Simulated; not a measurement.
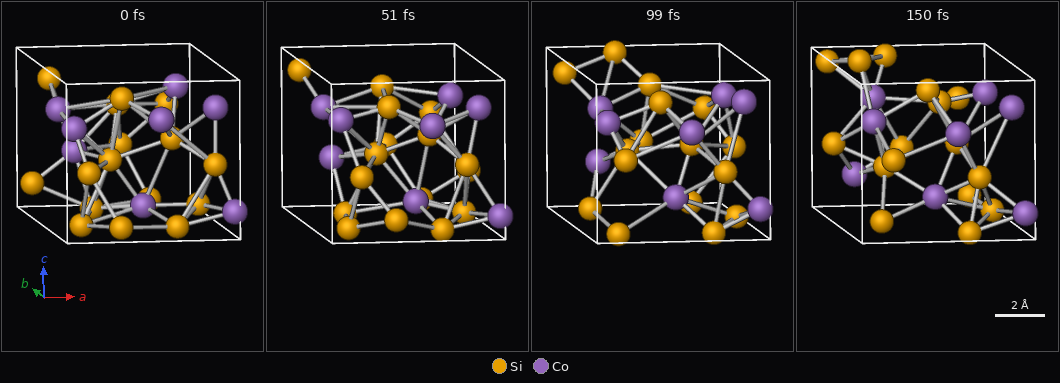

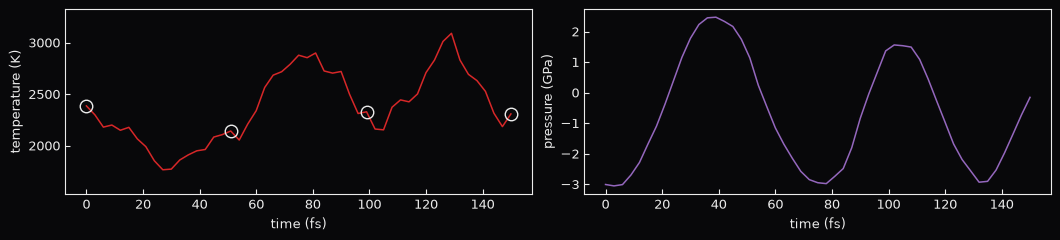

Molecular dynamics of an amorphous cell of composition CoSi₂ (24 atoms in the cell), 150 fs long. Frames and the history of the run. The picture is a ball-and-stick view of the simulation cell, seen slightly off an axis. Atoms that leave the cell re-enter on the other side. Bonds to atoms that aren't drawn are left out.

All numbers below come from DFT PBE, scalar-relativistic, plane waves, PAW. Run with plane-wave cutoff 420 eV; k-point mesh 1 × 1 × 1; Fermi-Dirac smearing 0.215 eV; volume 1.05 times that of the reference cell; set temperature 2490 K; time step 3 fs.

### What do the frames and curves show?

In the second half of the run the atoms are, in the root-mean-square, this far from where they began (common drift taken out): Si 0.95 Å, Co 0.77 Å. That is a large part of the typical shortest distance between atoms in the first frame, about 2.3 Å and still growing: the atoms leave their places as in a liquid. Bond changes: 14 Si–Si bonds break between 75 fs and 150 fs; 7 Si–Si bonds form between 81 fs and 150 fs. Over the second half the temperature averages 2581 K (spread ±265 K). The potential energy in the second half lies on average 21.4 meV per atom below the first frame. The mean pressure there is −1.0 GPa.

Limits of the set-up: the periodic images lie only 6.8 Å apart, so the values are limited by the cell's size.

Cost: 9.5 min on 2 threads of Intel(R) Xeon(R) Processor @ 2.50GHz (Skylake/Cascade Lake), with other jobs on the host, peak memory 0.6 GiB.
